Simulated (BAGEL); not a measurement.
# C3H8O2 (1,2-propanediol) at HF/6-31G(d) (density fitting with cc-pvqz-jkfit, spherical functions)

What is the vertical ionisation energy of C3H8O2 (1,2-propanediol) at HF/6-31G* (density fitting with cc-pvqz-jkfit, spherical functions)? 

Program for the calculation: BAGEL 1.2.2.

**1. The system as given**

C3H8O2: 13 atoms, total charge 0, spin state singlet. SMILES: `CC(O)CO`. The shape is that of a PBE0-D4/def2-TZVP optimisation. This is one conformer, not always the lowest.

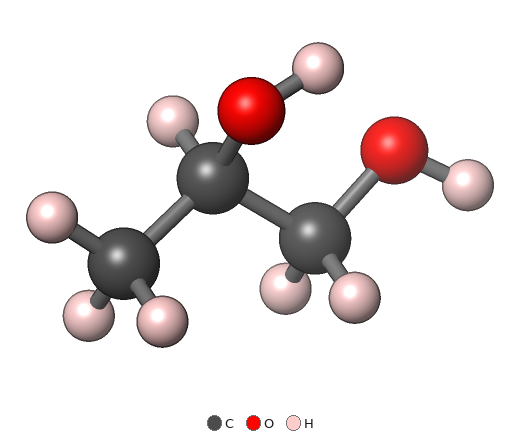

Viewed from a chosen angle; carbon dark grey, oxygen red, hydrogen pink.

**2. The energy at HF/6-31G(d) (density fitting with cc-pvqz-jkfit, spherical functions)**

Input file hf.json:

```json
{ "bagel" : [

{
  "title" : "molecule",
  "basis" : "6-31gs.json",
  "df_basis" : "cc-pvqz-jkfit",
  "angstrom" : "true",
  "geometry" : [
    { "atom" : "C", "xyz" : [      -1.436080,       0.479960,       0.609470 ] },
    { "atom" : "C", "xyz" : [      -0.120920,       0.522270,      -0.129310 ] },
    { "atom" : "O", "xyz" : [       0.781700,       1.306260,       0.620850 ] },
    { "atom" : "C", "xyz" : [       0.453850,      -0.861130,      -0.342780 ] },
    { "atom" : "O", "xyz" : [       1.701200,      -0.694950,      -0.995320 ] },
    { "atom" : "H", "xyz" : [      -1.813330,       1.492590,       0.757890 ] },
    { "atom" : "H", "xyz" : [      -1.307260,       0.018410,       1.591510 ] },
    { "atom" : "H", "xyz" : [      -2.181870,      -0.086910,       0.047700 ] },
    { "atom" : "H", "xyz" : [      -0.271620,       0.976190,      -1.121730 ] },
    { "atom" : "H", "xyz" : [       1.649140,       1.172880,       0.222610 ] },
    { "atom" : "H", "xyz" : [       0.582560,      -1.347000,       0.633390 ] },
    { "atom" : "H", "xyz" : [      -0.233470,      -1.464090,      -0.950720 ] },
    { "atom" : "H", "xyz" : [       2.196100,      -1.514510,      -0.943540 ] }
  ]
},

{
  "title" : "hf",
  "charge" : 0
},

{
  "title" : "print",
  "file" : "orbitals.molden",
  "orbitals" : "true"
}

]}
```

The basis set 6-31G* is read from a file made from the Basis Set Exchange's data (not shown).

Launch:

```
$ BAGEL_NUM_THREADS=1 BAGEL hf.json > hf.out
```

The program printed:

```text
* using 1 threads per process

  ===============================================================
  ===============================================================

  *** Geometry ***

  { "atom" : "C", "xyz" : [     -2.713798,      0.906993,      1.151731 ] },
  { "atom" : "C", "xyz" : [     -0.228506,      0.986947,     -0.244360 ] },
  { "atom" : "O", "xyz" : [      1.477199,      2.468474,      1.173236 ] },
  { "atom" : "C", "xyz" : [      0.857652,     -1.627300,     -0.647760 ] },
  { "atom" : "O", "xyz" : [      3.214802,     -1.313265,     -1.880882 ] },
  { "atom" : "H", "xyz" : [     -3.426697,      2.820586,      1.432205 ] },
  { "atom" : "H", "xyz" : [     -2.470363,      0.034790,      3.007518 ] },
  { "atom" : "H", "xyz" : [     -4.123137,     -0.164236,      0.090140 ] },
  { "atom" : "H", "xyz" : [     -0.513287,      1.844732,     -2.119762 ] },
  { "atom" : "H", "xyz" : [      3.116423,      2.216422,      0.420672 ] },
  { "atom" : "H", "xyz" : [      1.100879,     -2.545461,      1.196934 ] },
  { "atom" : "H", "xyz" : [     -0.441194,     -2.766729,     -1.796600 ] },
  { "atom" : "H", "xyz" : [      4.150028,     -2.862009,     -1.783032 ] },

  Number of auxiliary basis functions:      938

  Since a DF basis is specified, we compute 2- and 3-index integrals:
    o Being stored without compression. Storage requirement is 0.055 GB

  Number of basis functions:       86
  Number of electrons      :       42

    * METHOD: MOLECULE                             0.93

  *** RHF ***

  === Nuclear Repulsion ===
   196.0583213068

      * DIIS with orbital gradients will be used.

  === RHF iteration (6-31gs.json) ===
      0       -267.70560465          0.02113761           0.15
      1       -267.89098459          0.01154787           0.14
      2       -267.96006041          0.00196027           0.14
      3       -267.96236480          0.00043225           0.14
      4       -267.96247361          0.00008408           0.14
      5       -267.96247994          0.00002220           0.14
      6       -267.96248047          0.00000799           0.14
      7       -267.96248053          0.00000194           0.14
      8       -267.96248053          0.00000071           0.15
      9       -267.96248053          0.00000025           0.15
     10       -267.96248053          0.00000007           0.15
     11       -267.96248053          0.00000003           0.15
     12       -267.96248053          0.00000001           0.15
    * SCF iteration converged.

    * Permanent dipole moment:
           (    0.002976,     1.037114,     0.236765) a.u.

    * METHOD: HF                                   2.16

    * METHOD: PRINT                                0.01

  ===============================================================
```

It took 3.3 s on 1 thread of Arm Neoverse V2, shared host; peak memory 0.2 GiB.

**3. The doublet cation**

Input file input.json:

```json
{ "bagel" : [

{
  "title" : "molecule",
  "basis" : "6-31gs.json",
  "df_basis" : "cc-pvqz-jkfit",
  "angstrom" : "true",
  "geometry" : [
    { "atom" : "C", "xyz" : [      -1.436080,       0.479960,       0.609470 ] },
    { "atom" : "C", "xyz" : [      -0.120920,       0.522270,      -0.129310 ] },
    { "atom" : "O", "xyz" : [       0.781700,       1.306260,       0.620850 ] },
    { "atom" : "C", "xyz" : [       0.453850,      -0.861130,      -0.342780 ] },
    { "atom" : "O", "xyz" : [       1.701200,      -0.694950,      -0.995320 ] },
    { "atom" : "H", "xyz" : [      -1.813330,       1.492590,       0.757890 ] },
    { "atom" : "H", "xyz" : [      -1.307260,       0.018410,       1.591510 ] },
    { "atom" : "H", "xyz" : [      -2.181870,      -0.086910,       0.047700 ] },
    { "atom" : "H", "xyz" : [      -0.271620,       0.976190,      -1.121730 ] },
    { "atom" : "H", "xyz" : [       1.649140,       1.172880,       0.222610 ] },
    { "atom" : "H", "xyz" : [       0.582560,      -1.347000,       0.633390 ] },
    { "atom" : "H", "xyz" : [      -0.233470,      -1.464090,      -0.950720 ] },
    { "atom" : "H", "xyz" : [       2.196100,      -1.514510,      -0.943540 ] }
  ]
},

{ "title" : "uhf", "charge" : 1, "nopen" : 1 },

{ "title" : "print", "file" : "orbitals.molden", "orbitals" : "true" }

]}
```

The basis set 6-31G* is read from a file made from the Basis Set Exchange's data (not shown).

Launch:

```
$ BAGEL_NUM_THREADS=1 BAGEL input.json > input.out
```

The program printed:

```text
* using 1 threads per process

  ===============================================================
  ===============================================================

  *** Geometry ***

  { "atom" : "C", "xyz" : [     -2.713798,      0.906993,      1.151731 ] },
  { "atom" : "C", "xyz" : [     -0.228506,      0.986947,     -0.244360 ] },
  { "atom" : "O", "xyz" : [      1.477199,      2.468474,      1.173236 ] },
  { "atom" : "C", "xyz" : [      0.857652,     -1.627300,     -0.647760 ] },
  { "atom" : "O", "xyz" : [      3.214802,     -1.313265,     -1.880882 ] },
  { "atom" : "H", "xyz" : [     -3.426697,      2.820586,      1.432205 ] },
  { "atom" : "H", "xyz" : [     -2.470363,      0.034790,      3.007518 ] },
  { "atom" : "H", "xyz" : [     -4.123137,     -0.164236,      0.090140 ] },
  { "atom" : "H", "xyz" : [     -0.513287,      1.844732,     -2.119762 ] },
  { "atom" : "H", "xyz" : [      3.116423,      2.216422,      0.420672 ] },
  { "atom" : "H", "xyz" : [      1.100879,     -2.545461,      1.196934 ] },
  { "atom" : "H", "xyz" : [     -0.441194,     -2.766729,     -1.796600 ] },
  { "atom" : "H", "xyz" : [      4.150028,     -2.862009,     -1.783032 ] },

  Number of auxiliary basis functions:      938

  Since a DF basis is specified, we compute 2- and 3-index integrals:
    o Being stored without compression. Storage requirement is 0.055 GB

  Number of basis functions:       86
  Number of electrons      :       42

    * METHOD: MOLECULE                             0.92

  *** Open-shell HF ***

  === Nuclear Repulsion ===
   196.0583213068

      * DIIS with orbital gradients will be used.

  === UHF iteration (6-31gs.json) ===
      0       -267.31102181          0.04159001           0.29
      1       -267.46876974          0.03049300           0.28
      2       -267.52198253          0.02209615           0.29
      3       -267.58978660          0.00353964           0.29
      4       -267.59769736          0.00286617           0.29
      5       -267.60612620          0.00296484           0.29
      6       -267.61017432          0.00285539           0.29
      7       -267.62684032          0.00244166           0.29
      8       -267.62613776          0.00155370           0.30
      9       -267.62783045          0.00012167           0.29
     10       -267.62783683          0.00013636           0.29
     11       -267.62784676          0.00005899           0.29
     12       -267.62785045          0.00002187           0.29
     13       -267.62785158          0.00001875           0.28
     14       -267.62785270          0.00001231           0.29
     15       -267.62785304          0.00000621           0.29
     16       -267.62785330          0.00000293           0.29
     17       -267.62785343          0.00000179           0.28
     18       -267.62785348          0.00000097           0.29
     19       -267.62785349          0.00000041           0.28
     20       -267.62785349          0.00000025           0.28
     21       -267.62785349          0.00000019           0.28
     22       -267.62785349          0.00000016           0.28
     23       -267.62785349          0.00000010           0.28
     24       -267.62785349          0.00000007           0.28
     25       -267.62785349          0.00000005           0.29
     26       -267.62785349          0.00000004           0.28
     27       -267.62785349          0.00000002           0.28
     28       -267.62785349          0.00000001           0.28
     29       -267.62785349          0.00000001           0.28
    * SCF iteration converged.

    * S^2 (UHF) is 0.7610

    * Permanent dipole moment:
           (   -0.280420,    -0.158758,    -0.296033) a.u.

    * METHOD: UHF                                  8.86

    * METHOD: PRINT                                0.01

  ===============================================================
```

Wall time 10 s (1 thread of Arm Neoverse V2, shared host); peak memory 0.2 GiB.

**4. Summary of results**

At HF/6-31G* (density fitting with cc-pvqz-jkfit, spherical functions):

| quantity | value |
| --- | --- |
| singlet C3H8O2: total energy | -267.96248 Eh |
| singlet C3H8O2: dipole moment | 2.70 D |
| singlet C3H8O2: HOMO energy | -11.58 eV |
| singlet C3H8O2: LUMO energy | 5.83 eV |
| singlet C3H8O2: HOMO–LUMO gap | 17.41 eV |
| doublet cation: total energy | -267.62785 Eh |
| doublet cation: ⟨S²⟩ | 0.761 |
| vertical ionisation energy (to the doublet cation) | 9.106 eV |

In words: Removing an electron at fixed nuclei costs 9.11 eV (879 kJ/mol). The negative HOMO energy of the first species, 11.58 eV, lies 2.47 eV above that difference.
